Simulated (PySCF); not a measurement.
## Geometry relaxation, with input and output: CH4BrFGe

CH4BrFGe, computed with PBE0-D3(BJ)/def2-SVP geometry optimisation, gas phase (PySCF 2.14.0).

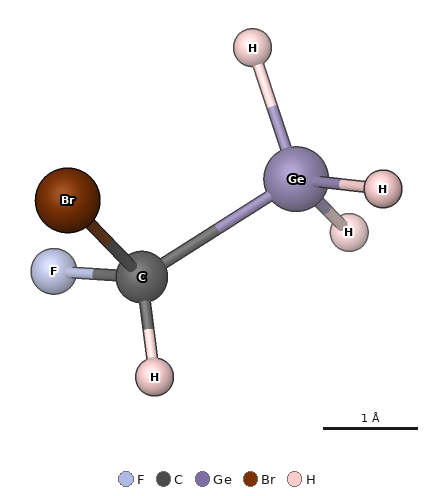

The structure as given in the input (ball-and-stick view, seen at a tilt). Sticks mark near contacts.

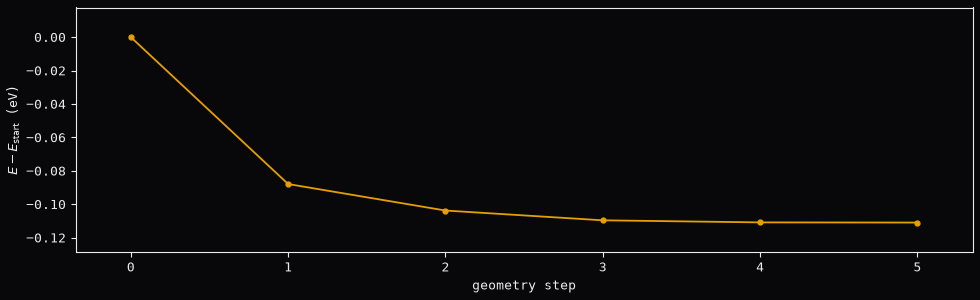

Progress of the relaxation, step by step (steps are counted from 0).

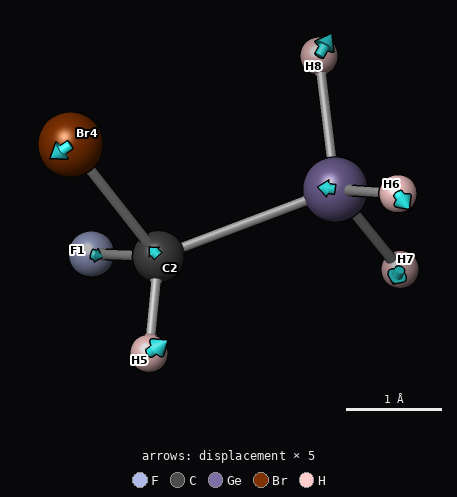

The starting structure with the displacements as teal arrows, magnified 5 times (ball-and-stick view, seen at a tilt). The two geometries are laid on each other by the best rigid fit. The largest move after the best rigid fit is that of H8, 0.060 Å. By element the largest moves are H 0.060 Å, Br 0.057 Å, Ge 0.040 Å, C 0.030 Å, F 0.027 Å. Distances before and after: Ge3–H7 1.480 → 1.539 Å, Ge3–H6 1.486 → 1.535 Å, Ge3–H8 1.489 → 1.533 Å, F1–C2 1.385 → 1.356 Å. Among the angles that change: Ge3–C2–H5 117.0° → 113.4°, C2–Ge3–H8 105.2° → 107.7°, H6–Ge3–H7 112.9° → 110.5°. Over 5 geometry steps the energy falls by 0.111 eV. Largest force component: 1.4 eV/Å at the start, 0.016 eV/Å at the end. (Atoms are counted from 1 in the order of the input.)

These pictures come from the run below.

**Input file**
```
{"job": {"xc": "PBE0", "basis": "def2-SVP", "d3": "d3bj", "grid": 1, "shake": 0.01, "kind": "geom"}, "charge": 0, "multiplicity": 1}
F      1.388140    -1.042720     0.930030
C      0.940000    -0.245940    -0.110230
Ge    -1.040490     0.048840     0.003610
Br     1.821160     1.520800     0.038750
H      1.326560    -0.692070    -1.040300
H     -1.415360     0.930310    -1.131980
H     -1.705000    -1.272130    -0.050100
H     -1.259880     0.733770     1.307750
```

The first line tells a small driver script what to run in PySCF; the rest is the geometry in Å.

Command:
```bash
OMP_NUM_THREADS=1 python <driver script> task.json out
```

**What the program printed**
```
step   0  E = -4790.10493878  max force = 0.026610
step   1  E = -4790.10816900  max force = 0.004431
step   2  E = -4790.10875150  max force = 0.002190
step   3  E = -4790.10896668  max force = 0.002090
step   4  E = -4790.10901225  max force = 0.001061
step   5  E = -4790.10901587  max force = 0.000303
optimisation converged
```

**Trajectory as extended XYZ (Å, eV, eV/Å), 6 frames, from step=0 to step=5**
```
8
Properties=species:S:1:pos:R:3:forces:R:3 step=0 energy=-130345.39457
F     1.3881   -1.0427    0.9300   -0.4871   0.5566  -0.6651
C     0.9400   -0.2459   -0.1102    0.4200  -0.2278   0.8193
Ge   -1.0405    0.0488    0.0036    1.3684   0.0198   0.0681
Br    1.8212    1.5208    0.0387   -0.1643  -0.3735  -0.1059
H     1.3266   -0.6921   -1.0403   -0.1361   0.1657  -0.0433
H    -1.4154    0.9303   -1.1320   -0.2815   0.5003  -0.7505
H    -1.7050   -1.2721   -0.0501   -0.5410  -0.9863  -0.0624
H    -1.2599    0.7338    1.3077   -0.1782   0.3452   0.7398
8
Properties=species:S:1:pos:R:3:forces:R:3 step=1 energy=-130345.48246
F     1.1144   -1.1645    0.9558    0.2279  -0.0406   0.0837
C     0.9376   -0.2908   -0.0685   -0.2186  -0.0248  -0.0480
Ge   -0.9963    0.1732   -0.0465    0.0208   0.0289  -0.0125
Br    2.0956    1.2649    0.1582   -0.1364  -0.0963  -0.0021
H     1.2726   -0.7689   -1.0023    0.0178   0.0604   0.0146
H    -1.3732    1.0904   -1.2291    0.0584  -0.0984   0.0959
H    -1.7341   -1.1879   -0.1239    0.0420   0.2134  -0.0210
H    -1.2617    0.8622    1.3046   -0.0119  -0.0425  -0.1105
8
Properties=species:S:1:pos:R:3:forces:R:3 step=2 energy=-130345.49832
F     1.1549   -1.1733    0.9601    0.0581  -0.0062  -0.0399
C     0.9317   -0.3056   -0.0635   -0.0676  -0.1126   0.0580
Ge   -0.9931    0.1711   -0.0419    0.0384  -0.0036   0.0180
Br    2.0558    1.2635    0.1542    0.0162   0.1096   0.0099
H     1.2718   -0.7678   -1.0021   -0.0307  -0.0098  -0.0063
H    -1.3402    1.0874   -1.2231    0.0372  -0.0043  -0.0162
H    -1.7581   -1.1603   -0.1333   -0.0432   0.0205  -0.0182
H    -1.2679    0.8636    1.2979   -0.0084   0.0065  -0.0051
8
Properties=species:S:1:pos:R:3:forces:R:3 step=3 energy=-130345.50417
F     1.1880   -1.1873    0.9593   -0.0142   0.0606  -0.0895
C     0.9291   -0.3191   -0.0558    0.0357  -0.1065   0.1075
Ge   -0.9902    0.1656   -0.0359    0.0058   0.0071   0.0261
Br    2.0250    1.2781    0.1541    0.0088   0.0376   0.0000
H     1.2632   -0.7706   -1.0014   -0.0050   0.0001  -0.0157
H    -1.2948    1.0845   -1.2237    0.0160   0.0282  -0.0439
H    -1.7921   -1.1394   -0.1439   -0.0411  -0.0436  -0.0098
H    -1.2734    0.8667    1.2954   -0.0060   0.0165   0.0253
8
Properties=species:S:1:pos:R:3:forces:R:3 step=4 energy=-130345.50541
F     1.2020   -1.1948    0.9575   -0.0208   0.0298  -0.0392
C     0.9288   -0.3270   -0.0504    0.0240  -0.0545   0.0520
Ge   -0.9904    0.1635   -0.0327   -0.0105   0.0034   0.0010
Br    2.0117    1.2827    0.1567    0.0120   0.0162   0.0016
H     1.2606   -0.7712   -1.0006   -0.0043   0.0065  -0.0094
H    -1.2668    1.0862   -1.2272    0.0049   0.0084  -0.0095
H    -1.8126   -1.1309   -0.1513   -0.0058  -0.0125  -0.0012
H    -1.2784    0.8701    1.2962    0.0004   0.0028   0.0049
8
Properties=species:S:1:pos:R:3:forces:R:3 step=5 energy=-130345.50551
F     1.2005   -1.1980    0.9571   -0.0066   0.0060  -0.0102
C     0.9286   -0.3292   -0.0482    0.0032  -0.0150   0.0156
Ge   -0.9906    0.1641   -0.0332   -0.0035   0.0033  -0.0051
Br    2.0123    1.2816    0.1609    0.0031  -0.0009   0.0024
H     1.2598   -0.7707   -1.0001    0.0007   0.0051  -0.0023
H    -1.2596    1.0883   -1.2291    0.0011   0.0016   0.0001
H    -1.8161   -1.1289   -0.1547    0.0023  -0.0002  -0.0003
H    -1.2800    0.8713    1.2955   -0.0004   0.0002  -0.0002
```

**Summary**

```csv
quantity,value
outcome,converged
total energy,−4790.109016 hartree
dipole moment,1.74 D
point group,C1
hardware,"1 CPU thread, shared host"
wall time,38 s
peak memory,0.44 GiB
```

Hardware: one thread of Arm Neoverse V1. The machine was shared with other jobs.
